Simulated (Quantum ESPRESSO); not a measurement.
# Bands of SnSe₂ along high-symmetry lines

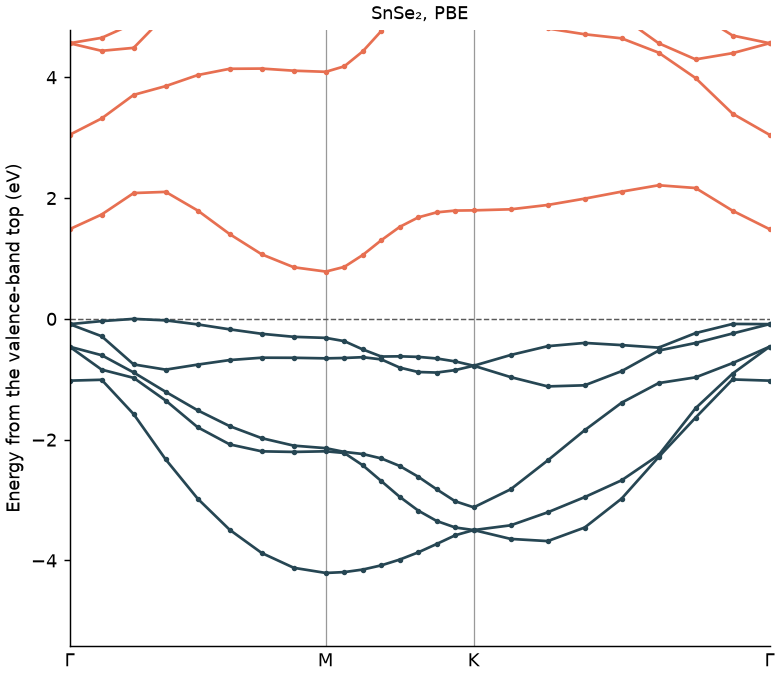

A single layer of SnSe₂ with a hexagonal cell, 3.2 Å from its lowest to its highest nuclei, with a = 3.873 Å in the plane. The plot shows bands computed with PBE in Quantum ESPRESSO (a plane-wave cutoff of 1415 eV). Dots are the computed points. Zero is the top of the valence band.

On the lines shown, the highest filled state is between Γ and M (about 25 % of the way from Γ), the lowest empty one at M. That makes an indirect gap of 0.78 eV. Vertical transitions start at 1.10 eV, at M. The uppermost set of filled bands, five in number, spans 4.2 eV on these lines. Spin–orbit coupling is left out.

```
point  highest filled (eV)  lowest empty (eV)  difference (eV)
    Γ                −0.09               1.48             1.57
    M                −0.31               0.78             1.10
    K                −0.78               1.80             2.57
```

Wall times in the study that this comes from, which may hold more runs than are used here (Quantum ESPRESSO's pw.x, PBE, SnSe2, 3 atoms, cutoff 104 Ry), all on 16 MPI ranks of Intel Xeon 6975P-C (Granite Rapids), shared host:

| run | k-mesh | wall time |
| --- | --- | --- |
| SCF | 9×9×1 | 17 s |
| bands at fixed density | – | 9.2 s |

Each time is that of one step. Some steps read the files of earlier runs, which need not all be listed here.

[This study's Quantum ESPRESSO runs used version 7.5.]
